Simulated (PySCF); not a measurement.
# C6H9NSi (SMILES C#C[SiH2]/N=C/C=C\C): what the fields show

Input

```
{"job": {"kind": "nmr", "xc": "PBE0", "basis": "pcSseg-1", "pop": false}, "charge": 0, "multiplicity": 1}
C      3.447700     1.879500     0.414700
C      2.723900     0.988500     0.084500
Si     1.859300    -0.574400    -0.137300
N      0.116600    -0.549400     0.152300
C     -0.656200    -0.604000     1.157700
C     -2.101800    -0.683300     1.061600
C     -2.779800    -0.350000    -0.046100
C     -2.275000     0.302600    -1.302000
H      4.035000     2.786400     0.541200
H      1.991400    -1.103900    -1.550200
H      2.544800    -1.614800     0.578200
H     -0.253800    -0.810300     2.225300
H     -2.517300    -1.172800     1.875900
H     -3.874300    -0.518500    -0.043600
H     -1.225300     0.477700    -1.357000
H     -2.845700     1.224200    -1.428000
H     -2.579100    -0.377800    -2.061800
```

Launched as:

```sh
OMP_NUM_THREADS=1 python probes_run.py task.json out
```

Geometry: GFN2-xTB, MD frame at 250 fs, 200 K.

The calculation used PBE0/pcSseg-1, SCF density, gas phase, non-relativistic (PySCF).

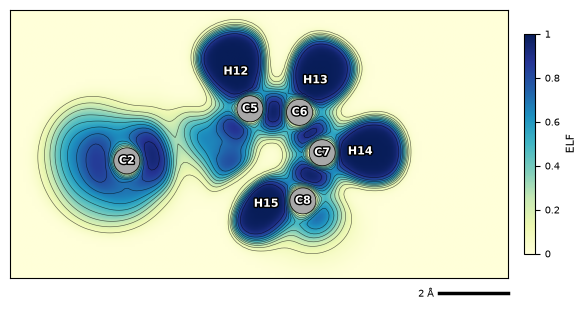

Figure 1. ELF on the plane of atoms C6, C7 and C8. Grey discs cover the atomic cores.

> What does the map show?

Atoms in the plane: C and H. C–H (1.04 Å): the ELF climbs to about 1 towards the hydrogen, as it does in any bond to H (an ordinary covalent bond to hydrogen). C–C (1.34 Å): the ELF peaks at about 0.95 between the atoms: a short, multiple covalent bond. The ELF also peaks beside N4, away from the bonds: lone-pair regions.

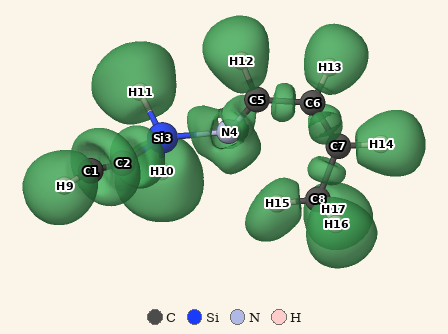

Figure 2. Isosurface of the ELF at 0.75 (green), seen across its widest extent. Core shells and regions of very low density are left out.

> Describe the localisation domains.

At this value the surface marks out four regions between bonded C–C atoms (shared pairs), one region between bonded C–Si atoms (shared pairs), nine regions around hydrogen nuclei and one region on N in which the atom's valence shell and bonds are merged.


C–C (1.19 Å): the ELF peaks at about 0.85 between the atoms; a short, multiple covalent bond. C–N (1.27 Å): the ELF peaks at about 0.90 between the atoms; a short, multiple covalent bond.

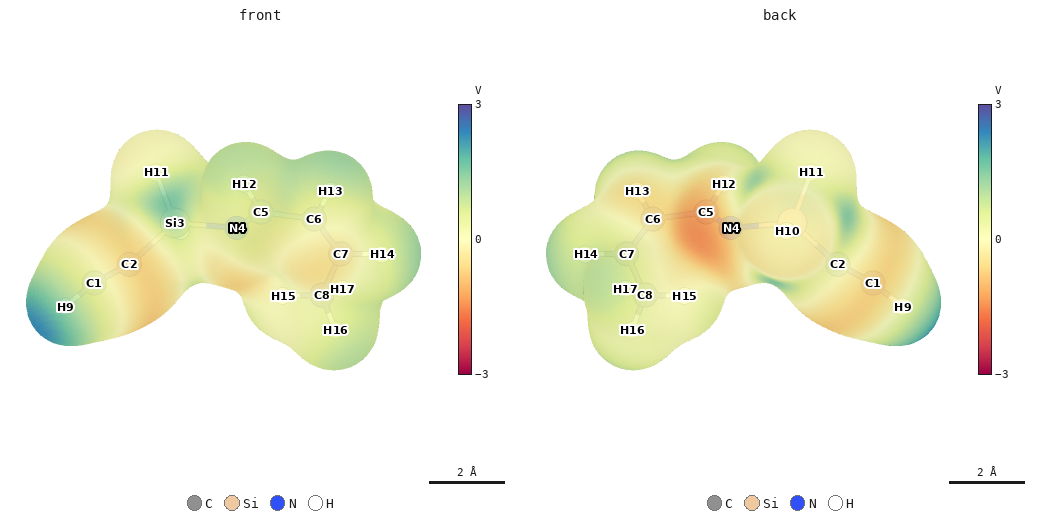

Figure 3. The molecular electrostatic potential painted on the density surface at 0.004 e/bohr³, seen from the front and from behind; red is negative and blue positive.

> Describe the electrostatic potential map.

The most negative region (about −1.5 V) lies over N4, the most positive (about +2.3 V) over H9. N4 is a likely acceptor of a hydrogen bond.

> How polar is the molecule by this calculation?

Its dipole moment is 1.59 D.

Run time: the PBE0/pcSseg-1 NMR shielding run behind this (17 atoms in its input) took 40 s (wall time) on one thread of Intel Xeon Platinum 8375C, with a peak memory of 0.83 GiB. The host was shared with other jobs, which can slow a run.
